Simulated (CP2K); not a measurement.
# Pair distribution of 80SiO₂–10CaO–10Al₂O₃ (mol %) glass

An 80SiO₂–10CaO–10Al₂O₃ (mol %) glass at 2.43 g/cm³. The cell comes from a melt at 4000 K, run with the pair potential of Pedone and co-workers (2006) and cooled to 300 K at 800 K/ps. After that cell and atoms were relaxed with PBE in CP2K. g(r) compares the number of pairs at each distance with that of a uniform spread of atoms; distances are smeared by 0.09 Å. Other pairs aren't drawn.

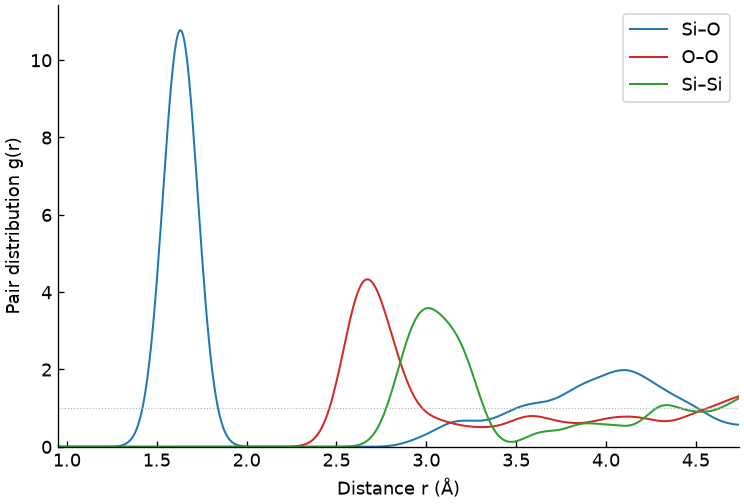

The Si–O bonds average 1.64 Å, with a spread of 0.03 Å, and no Si–O pair lies between 1.72 and 2.95 Å, so neighbours can be counted without a choice of cutoff: every Si atom has four. The first O–O peak is at 2.67 Å, 1.63 times the bond length; in a regular tetrahedron the edge is 1.63 times the distance from the centre to a corner. The curves end at 4.7 Å, half the width of the periodic box.

Values given without a source come from calculations.

Run time: 16 min on 4 MPI ranks of Arm Neoverse V2, shared host (CP2K, relaxation, PBE, CaAl2Si8O20, 62 atoms, k-mesh 1×1×1, basis DZVP-MOLOPT-SR-GTH).
